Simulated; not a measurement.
Geometry relaxation, with input and output: NaCl

The run: geometry relaxation of NaCl. Method and program: RKS wB97X-V/aug-cc-pVTZ.

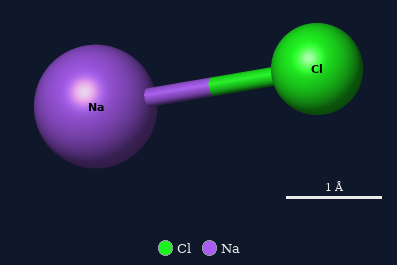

Figure 1. The starting structure (ball-and-stick view, seen at a tilt). Sticks mark near contacts.

Input
```yaml
crystal:
  periodic: [false, false, false]
  atoms:
    - { symbol: Cl, position_ang: [0.0, 0.0, 0.0] }
    - { symbol: Na, position_ang: [2.68, 0.0, 0.0] }
basis:
  gaussian: { orbitals: aug-cc-pVTZ }
hamiltonian:
  xc: { name: wB97X-V }
output:
  forces: true
relax:
  f_tol: 0.003
  max_steps: 120
```

Launched with:
```bash
dft run input.yaml --threads 1 --pin off --max-ram 2560MiB --backend cpu --events-out ev --progress --plain --runs-dir out
```

The program's output
```
The last accepted step is kept in [file] (removed where the run ends without a failure and the disk answers)
Engine: dft, x86_64-unknown-linux-gnu
Functional definition: wB97X-V
  parameter omega = 0.3/bohr
  parameter cx = 0.167
  parameter cx1 = 0.603
  parameter cx2 = 1.194
  parameter css0 = 0.556
  parameter css1 = -0.257
  parameter cos0 = 1.219
  parameter cos1 = -1.850
  parameter b = 6.0
  parameter c = 0.01
  exchange = spin_sum(e_x_unif_sr(omega)*poly(b97_u_x, 1 - cx, cx1, cx2)) + cx*exact_x_sr(omega) + exact_x_lr(omega)
  correlation = spin_sum(e_c_pw_same_spin*poly(b97_u_same, css0, css1))
      + integral(e_c_pw_opposite_spin*poly(b97_u_opposite, cos0, cos1)) + vv10(b, c)
668 factors; their error is unknown
228 factors; integrals over basis functions are off by at most 3.5e-5 eV
mean field evaluation 1: about -16937.1162 eV, gradient 2.0e1 eV
mean field evaluation 2: about -16937.9538 eV, gradient 1.6e1 eV
mean field evaluation 4: about -16938.4580 eV, gradient 2.0e-1 eV
mean field evaluation 8: about -16938.4867 eV, gradient 1.2e-2 eV
mean field -16938.48670744 eV, -622.4779051796 hartree, gradient 8.2e-5 eV, S^2 0.000000; 0 other end points of the search recorded, 0 dependent functions left out
the calculation of the forces begins
reference -16938.48670547 eV, -622.4779051075 hartree; 14, 14 occupied and 86, 86 virtual orbitals, 668 factors
relax step   1: F+E_penalty+E_count = -16938.48670744 eV  Δ(F+E_penalty+E_count) = +0.000e0 eV  max|allowed force component| = 1.153e0 eV/Å  Δτ_max = 0.0000 Å  (25 SCF iters, accepted)
these checks for a lower state are left out or cut short: starts, cluster_reference, orbital_swaps, neighbouring_geometries, increment
668 factors; their error is unknown
228 factors; integrals over basis functions are off by at most 3.5e-5 eV
mean field evaluation 16: about -16938.6180 eV, gradient 2.0e-2 eV
mean field -16938.64672892 eV, -622.4837858606 hartree, gradient 4.0e-5 eV, S^2 0.000000; 0 other end points of the search recorded, 0 dependent functions left out
the calculation of the forces begins
reference -16938.64672697 eV, -622.4837857891 hartree; 14, 14 occupied and 86, 86 virtual orbitals, 668 factors
relax step   2: F+E_penalty+E_count = -16938.64672892 eV  Δ(F+E_penalty+E_count) = -1.600e-1 eV  max|allowed force component| = 6.885e-1 eV/Å  Δτ_max = 0.0843 Å  (26 SCF iters, accepted)
these checks for a lower state are left out or cut short: starts, cluster_reference, orbital_swaps, neighbouring_geometries, increment
668 factors; their error is unknown
228 factors; integrals over basis functions are off by at most 3.5e-5 eV
mean field -16938.68200376 eV, -622.4850821871 hartree, gradient 2.3e-5 eV, S^2 0.000000; 0 other end points of the search recorded, 0 dependent functions left out
the calculation of the forces begins
reference -16938.68200182 eV, -622.4850821158 hartree; 14, 14 occupied and 86, 86 virtual orbitals, 668 factors
relax step   3: F+E_penalty+E_count = -16938.68200376 eV  Δ(F+E_penalty+E_count) = -3.527e-2 eV  max|allowed force component| = 4.088e-1 eV/Å  Δτ_max = 0.0318 Å  (27 SCF iters, accepted)
these checks for a lower state are left out or cut short: starts, cluster_reference, orbital_swaps, neighbouring_geometries, increment
668 factors; their error is unknown
228 factors; integrals over basis functions are off by at most 3.5e-5 eV
mean field evaluation 32: about -16938.6961 eV, gradient 3.3e-5 eV
mean field -16938.69607451 eV, -622.4855992778 hartree, gradient 3.3e-5 eV, S^2 0.000000; 0 other end points of the search recorded, 0 dependent functions left out
the calculation of the forces begins
reference -16938.69607259 eV, -622.4855992070 hartree; 14, 14 occupied and 86, 86 virtual orbitals, 668 factors
relax step   4: F+E_penalty+E_count = -16938.69607451 eV  Δ(F+E_penalty+E_count) = -1.407e-2 eV  max|allowed force component| = 1.254e-1 eV/Å  Δτ_max = 0.0447 Å  (27 SCF iters, accepted)
these checks for a lower state are left out or cut short: starts, cluster_reference, orbital_swaps, neighbouring_geometries, increment
668 factors; their error is unknown
228 factors; integrals over basis functions are off by at most 3.5e-5 eV
mean field -16938.69721283 eV, -622.4856411101 hartree, gradient 2.1e-5 eV, S^2 0.000000; 0 other end points of the search recorded, 0 dependent functions left out
the calculation of the forces begins
reference -16938.69721090 eV, -622.4856410392 hartree; 14, 14 occupied and 86, 86 virtual orbitals, 668 factors
relax step   5: F+E_penalty+E_count = -16938.69721283 eV  Δ(F+E_penalty+E_count) = -1.138e-3 eV  max|allowed force component| = 1.514e-3 eV/Å  Δτ_max = 0.0091 Å  (28 SCF iters, accepted)
```

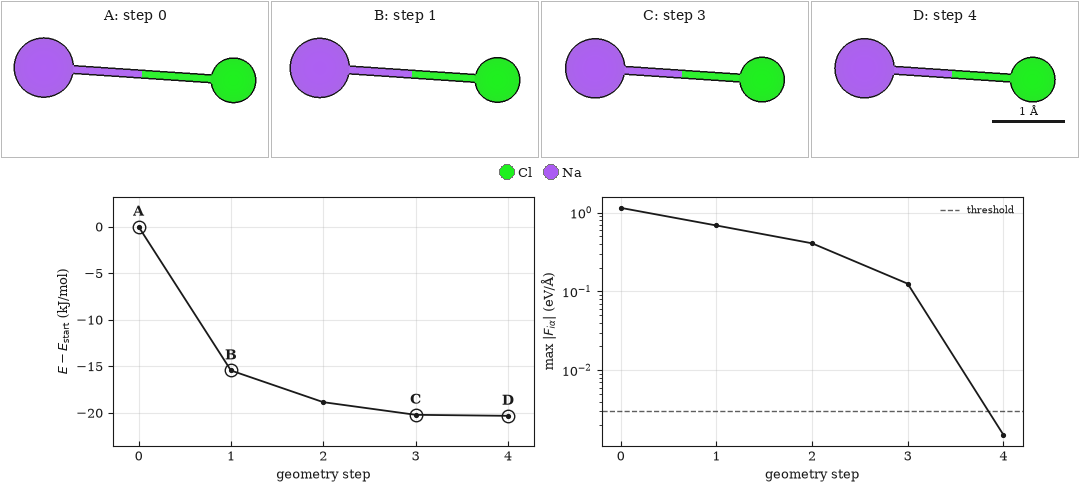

Figure 2. Frames of the relaxation (ball-and-stick view, seen at a tilt) above the curves, on which the letters mark them (the first geometry is step 0 here and step 1 in the log).

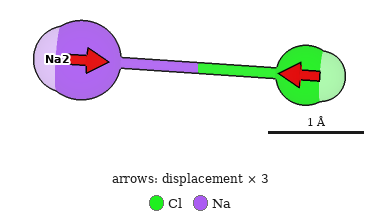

Figure 3. Start (faint) and end (solid) with the displacements as red arrows, magnified 3 times (ball-and-stick view, seen at a tilt). The two geometries are laid on each other by the best rigid fit. Over 4 geometry steps the energy falls by 20.3 kJ/mol. Largest force component: 1.2 eV/Å at the start, 0.0015 eV/Å at the end. The largest moves after the best rigid fit, 0.15 Å, are those of Cl1 and Na2. Largest moves by element: Cl 0.15 Å, Na 0.15 Å. Among the contacts that change: Cl1–Na2 2.680 → 2.376 Å. (Atoms are counted from 1 in the order of the input.)

```
668 factors; their error is unknown
228 factors; integrals over basis functions are off by at most 3.5e-5 eV
mean field -16938.69721283 eV, -622.4856411101 hartree, gradient 2.1e-5 eV, S^2 0.000000; 1 other end points of the search recorded, 0 dependent functions left out
the calculation of the forces begins
reference -16938.69721090 eV, -622.4856410392 hartree; 14, 14 occupied and 86, 86 virtual orbitals, 668 factors
Total energy: -16938.69721090 eV, -622.4856410392 hartree
Atom 0 at     0.151796    -0.000000     0.000000 Å, force    -0.001514    -0.000000     0.000000 eV/Å
Atom 1 at     2.528204     0.000000    -0.000000 Å, force     0.001514     0.000000    -0.000000 eV/Å
Dipole moment:     1.898601    -0.000000    -0.000000 e Å
```

Trajectory as extended XYZ (Å, eV, eV/Å), 5 frames, from step=1 to step=5
```
2
Properties=species:S:1:pos:R:3:forces:R:3 step=1 energy=-16938.48671
Cl    0.0000    0.0000    0.0000    1.1529   0.0000   0.0000
Na    2.6800    0.0000    0.0000   -1.1529   0.0000   0.0000
2
Properties=species:S:1:pos:R:3:forces:R:3 step=2 energy=-16938.64673
Cl    0.0843    0.0000    0.0000    0.6885   0.0000   0.0000
Na    2.5957    0.0000    0.0000   -0.6885   0.0000   0.0000
2
Properties=species:S:1:pos:R:3:forces:R:3 step=3 energy=-16938.68200
Cl    0.1161    0.0000    0.0000    0.4088   0.0000   0.0000
Na    2.5639    0.0000    0.0000   -0.4088   0.0000   0.0000
2
Properties=species:S:1:pos:R:3:forces:R:3 step=4 energy=-16938.69607
Cl    0.1609    0.0000    0.0000   -0.1254   0.0000   0.0000
Na    2.5191    0.0000    0.0000    0.1254   0.0000   0.0000
2
Properties=species:S:1:pos:R:3:forces:R:3 step=5 energy=-16938.69721
Cl    0.1518    0.0000    0.0000   -0.0015   0.0000   0.0000
Na    2.5282    0.0000    0.0000    0.0015   0.0000   0.0000
```

Key numbers

- outcome: converged
- total energy: −16938.6972 eV
- mean-field energy: −16938.6972 eV
- largest force (length of the vector) at the end: 0.002 eV/Å
- hardware: 1 thread of Intel Xeon (Sapphire Rapids), 64 GiB of memory available, shared host
- wall time: 26 s
- peak memory: 0.23 GiB
